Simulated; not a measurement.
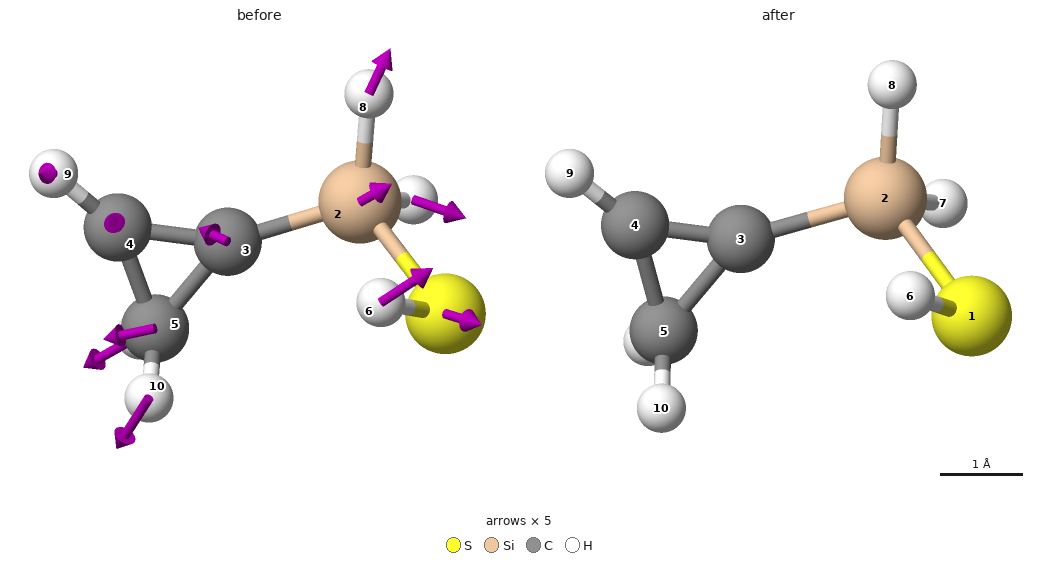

The structure of C$_{3}$H$_{6}$SSi (coarse preliminary run) before (left) and after (right) a relaxation, at one scale. The purple arrows give the displacements, 5 times their true length.

Style: ball-and-stick. Shown at a tilt.

The start comes from a force field.

Theory: RKS PBE-D4/def2-SVP. (force threshold 0.03 eV/Å; at most 200 steps)

Q: Summarise the run.

A: After 6 accepted moves (7 points after the start) the energy has fallen by 81.0 kJ/mol. Largest force component: 3.2 eV/Å at the start, 0.019 eV/Å at the end. The line search rejected the trial step at point 3 of the run, counted from 0. An H atom moves most after the best rigid fit: 0.19 Å. By element the largest moves are H 0.19 Å, C 0.14 Å, S 0.12 Å, Si 0.10 Å. Near-neighbour distances that change, for instance: C–Si 1.692 → 1.847 Å, C–C 1.458 → 1.535 Å, S–Si 2.090 → 2.165 Å, C–C 1.425 → 1.493 Å. Bond angles that change, for instance: C–C–H 112.8° → 120.0°, H–C–H 120.5° → 113.4°, C–C–H 152.5° → 146.3°. Cost: 3.6 s on 4 threads of AMD EPYC 9R45 96-Core, with other jobs on the host.
